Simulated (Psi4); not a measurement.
# F2 (SMILES FF): M06-L/pcseg-4 (density fitting, sweep point 5)

What is the vertical singlet–triplet gap of F2 at M06-L/pcseg-4 (density fitting, sweep point 5)? Input form: a Python script.

The results are computed with Psi4 1.11.

## 1. The system as given

F2 has 2 atoms, charge 0, and is taken as a singlet. As SMILES, `FF`. Geometry: relaxed at PBE0-D4/def2-TZVP.

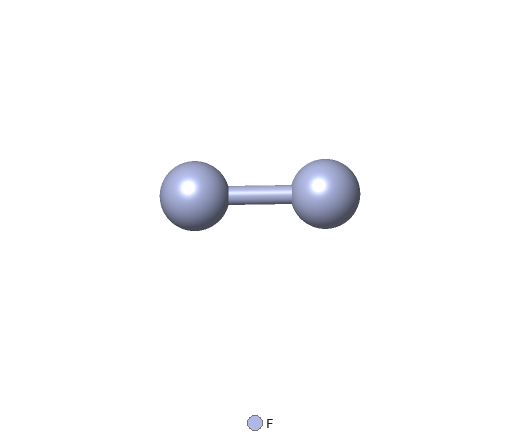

Viewed from a chosen angle; fluorine light blue.

## 2. A single-point energy at M06-L/pcseg-4 (density fitting, sweep point 5)

Input file job.py:

```python
import psi4

psi4.set_memory(1600000000)
psi4.set_num_threads(1)
psi4.set_output_file('f2.out', False)

molecule = psi4.geometry("""
0 1
F     -0.583900     0.212400    -0.295000
F      0.583900    -0.212400     0.295000
symmetry c1
""")

psi4.set_options(dict(basis='pcseg-4', reference='rks', puream=True, scf_type='df', dft_radial_points=99, dft_spherical_points=590))

energy_value = psi4.energy('m06-l')
print(f'm06-l energy: {energy_value:.10f} Eh')
```

The run is started by

```bash
python job.py
```

f2.out:

```text
[...]
  Running in c1 symmetry.
[...]
  Nuclear repulsion =   31.159450748216873
[...]
  Multiplicity = 1
[...]
  Nalpha       = 9
  Nbeta        = 9
[...]
    Number of basis functions: 202
[...]
   @DF-RKS iter   1:  -199.56563439929792   -2.30367e-01   1.15902e-03 ADIIS/DIIS
[...]
   @DF-RKS iter   6:  -199.57560592543877   -1.52201e-07   3.09258e-07 DIIS
[...]
    Orbital Energies [Eh]
    ---------------------
    Doubly Occupied:
       1A    -24.603424     2A    -24.603418     3A     -1.326544
       4A     -1.070701     5A     -0.573223     6A     -0.492597
       7A     -0.492597     8A     -0.354439     9A     -0.354439
[...]
  @DF-RKS Final Energy:  -199.57560592543877
   => Energetics <=
    Nuclear Repulsion Energy =             31.1594507482168730
    One-Electron Energy =                -340.3278002862330709
    Two-Electron Energy =                 130.3650599190899584
    DFT Exchange-Correlation Energy =     -20.7723163065125469
    Empirical Dispersion Energy =           0.0000000000000000
    VV10 Nonlocal Energy =                  0.0000000000000000
    Total Energy =                       -199.5756059254387651
[...]
 Multipole Moments:
 ------------------------------------------------------------------------------------
     Multipole            Electronic (a.u.)      Nuclear  (a.u.)        Total (a.u.)
 ------------------------------------------------------------------------------------
 L = 1.  Multiply by 2.5417464519 to convert [e a0] to [Debye]
 Dipole X            :         -0.0000000            0.0000000           -0.0000000
 Dipole Y            :          0.0000000            0.0000000            0.0000000
 Dipole Z            :         -0.0000000            0.0000000           -0.0000000
 Magnitude           :                                                    0.0000000
[...]
```

On the terminal:

```text
m06-l energy: -199.5756059254 Eh
```

It took 13 s on 1 thread of Intel Xeon 6975P-C (Granite Rapids), shared host; peak memory 1.1 GiB.

## 3. The triplet, same level

Input file job.py:

```python
import psi4

psi4.set_memory(1600000000)
psi4.set_num_threads(1)
psi4.core.set_output_file('psi4.out', False)

molecule = psi4.geometry("""
0 3
F     -0.583900     0.212400    -0.295000
F      0.583900    -0.212400     0.295000
symmetry c1
""")

psi4.set_options({
    'basis': 'pcseg-4',
    'reference': 'uks',
    'puream': True,
    'scf_type': 'df',
    'dft_radial_points': 99,
    'dft_spherical_points': 590,
    'maxiter': 150,
})

E, wfn = psi4.energy('m06-l', return_wfn=True)
print(f'm06-l energy: {E:.10f} Eh')
```

The run is started by

```bash
python job.py
```

psi4.out:

```text
[...]
  Running in c1 symmetry.
[...]
  Nuclear repulsion =   31.159450748216873
[...]
  Multiplicity = 3
[...]
  Nalpha       = 10
  Nbeta        = 8
[...]
    Number of basis functions: 202
[...]
   @DF-UKS iter   1:  -199.43550533641087   -1.00238e-01   1.17920e-03 ADIIS/DIIS
[...]
   @DF-UKS iter   6:  -199.45075112480836   -7.37274e-07   7.32479e-07 DIIS
[...]
   @S^2 Observed:                2.009998366E+00
[...]
    Orbital Energies [Eh]
    ---------------------
    Alpha Occupied:
       1A    -24.589081     2A    -24.589076     3A     -1.356557
       4A     -1.121881     5A     -0.607076     6A     -0.547497
       7A     -0.503121     8A     -0.418093     9A     -0.370071
      10A     -0.221663
    Alpha Virtual:
      11A      0.114005    12A      0.133401    13A      0.141017
      14A      0.188781    15A      0.201424    16A      0.209308
      17A      0.274628    18A      0.531095    19A      0.531130
      20A      0.583146    21A      0.677503    22A      0.685034
      23A      0.721962    24A      0.722030    25A      0.740587
[...]
  @DF-UKS Final Energy:  -199.45075112480836
   => Energetics <=
    Nuclear Repulsion Energy =             31.1594507482168730
    One-Electron Energy =                -340.3945983655045779
    Two-Electron Energy =                 130.6169321064833184
    DFT Exchange-Correlation Energy =     -20.8325356140040121
    Empirical Dispersion Energy =           0.0000000000000000
    VV10 Nonlocal Energy =                  0.0000000000000000
    Total Energy =                       -199.4507511248083631
[...]
 Multipole Moments:
 ------------------------------------------------------------------------------------
     Multipole            Electronic (a.u.)      Nuclear  (a.u.)        Total (a.u.)
 ------------------------------------------------------------------------------------
 L = 1.  Multiply by 2.5417464519 to convert [e a0] to [Debye]
 Dipole X            :         -0.0000000            0.0000000           -0.0000000
 Dipole Y            :          0.0000000            0.0000000            0.0000000
 Dipole Z            :         -0.0000000            0.0000000           -0.0000000
 Magnitude           :                                                    0.0000000
[...]
```

On the terminal:

```text
m06-l energy: -199.4507511248 Eh
```

Run time: 20 s. Hardware: 1 thread of Intel Xeon 6975P-C (Granite Rapids), shared host; peak memory 1.1 GiB.

## 4. Summary of results

At M06-L/pcseg-4 (density fitting, sweep point 5):

| quantity | value |
| --- | --- |
| singlet: total energy | -199.57561 Eh |
| singlet: dipole moment | 0.00 D |
| singlet: HOMO energy | -9.64 eV |
| singlet: LUMO energy | -4.44 eV |
| singlet: HOMO–LUMO gap | 5.20 eV |
| triplet: total energy | -199.45075 Eh |
| triplet: dipole moment | 0.00 D |
| triplet: HOMO energy (highest over α and β) | -6.03 eV |
| triplet: ⟨S²⟩ | 2.010 |
| vertical energy of the triplet above the singlet | 3.397 eV |

At this shape the triplet lies 3.40 eV (328 kJ/mol) above the singlet.
